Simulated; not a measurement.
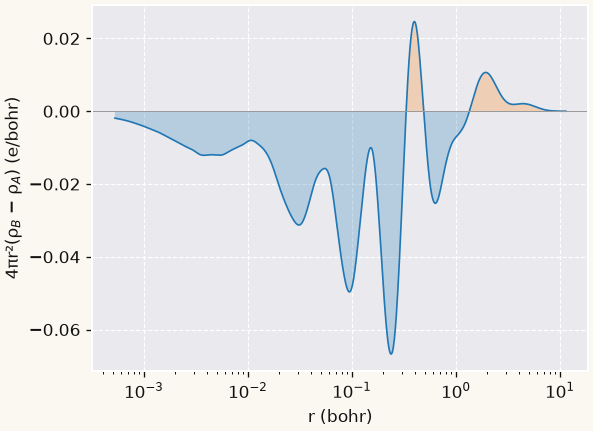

The curium ion Cm⁺ in [Rn] 5f7 7s2 (high spin) was computed by two methods: Slater X-alpha with alpha = 0.67; Slater X-alpha with alpha = 0.679. Both runs are scalar-relativistic, spin-polarised and spherical. Computed with the in-house radial solver.

The plot shows the radial density of run B less that of run A; on the logarithmic r axis, areas aren't charges.

A is Slater X-alpha with alpha = 0.679 and B is Slater X-alpha with alpha = 0.67.

Question: How do the two densities differ?

Answer: B holds 0.020 electrons more than A where the difference is positive (most at r = 0.40 bohr) and as many fewer where it is negative (most at r = 0.24 bohr), out of 95 electrons.

Cost: of two timed runs behind this, the shorter needed 0.39 s of wall time and the longer 0.42 s, on one thread (processor not recorded).
